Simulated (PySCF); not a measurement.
```yaml
atoms:
  - { symbol: C, position_ang: [-2.3502, 1.4165, -0.4120] }
  - { symbol: C, position_ang: [-2.0736, -0.0588, -0.2477] }
  - { symbol: O, position_ang: [-0.6814, -0.2752, -0.2536] }
  - { symbol: Si, position_ang: [0.0585, -1.7708, -0.1338] }
  - { symbol: Si, position_ang: [2.3356, -1.2102, -0.1403] }
  - { symbol: Ge, position_ang: [2.3984, 1.1514, -0.4669] }
  - { symbol: H, position_ang: [-3.4325, 1.6142, -0.4000] }
  - { symbol: H, position_ang: [-1.8807, 1.9871, 0.4031] }
  - { symbol: H, position_ang: [-1.9378, 1.7806, -1.3648] }
  - { symbol: H, position_ang: [-2.5533, -0.6309, -1.0660] }
  - { symbol: H, position_ang: [-2.5121, -0.4283, 0.6997] }
  - { symbol: H, position_ang: [-0.3733, -2.4721, 1.1198] }
  - { symbol: H, position_ang: [-0.3309, -2.6444, -1.2891] }
  - { symbol: H, position_ang: [3.0696, -1.9138, -1.2391] }
  - { symbol: H, position_ang: [2.9870, -1.5709, 1.1586] }
  - { symbol: H, position_ang: [3.8570, 1.6517, -0.5236] }
  - { symbol: H, position_ang: [1.7064, 1.5218, -1.7897] }
  - { symbol: H, position_ang: [1.6858, 1.8637, 0.6950] }
```

Geometry: PBE0-D3(BJ)/def2-SVP.

These are results of B3LYP/def2-SVPD, SCF density, gas phase in PySCF, not measurements.

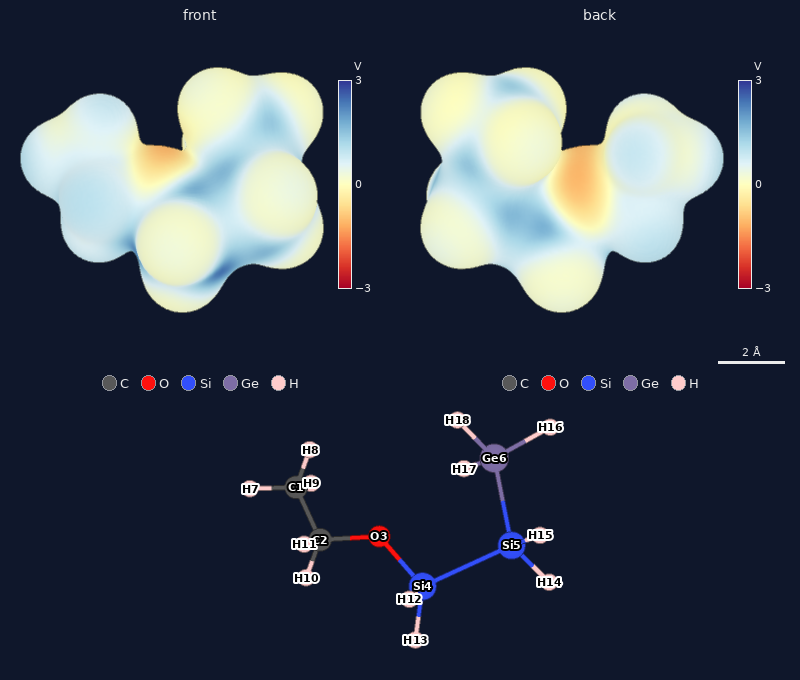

C2H12GeOSi2. The molecular electrostatic potential painted on the density surface at 0.004 e/bohr³, seen from the front and from behind; the colour scale runs from red (negative) to blue (positive). The bare structure is drawn below in the same view.

Q: Where is the surface potential most negative and most positive?

A: The most negative region (about −1.0 V, or −23 kcal/mol for a unit charge) lies over O3, the most positive (about +2.0 V, or +46 kcal/mol for a unit charge) over Si4. O3 is a likely acceptor of a hydrogen bond.

The TDDFT B3LYP/def2-SVPD run behind this (18 atoms in its input) took 6.4 min on one thread of Arm Neoverse V1, with a peak memory of 1.2 GiB. The host was shared with other jobs.
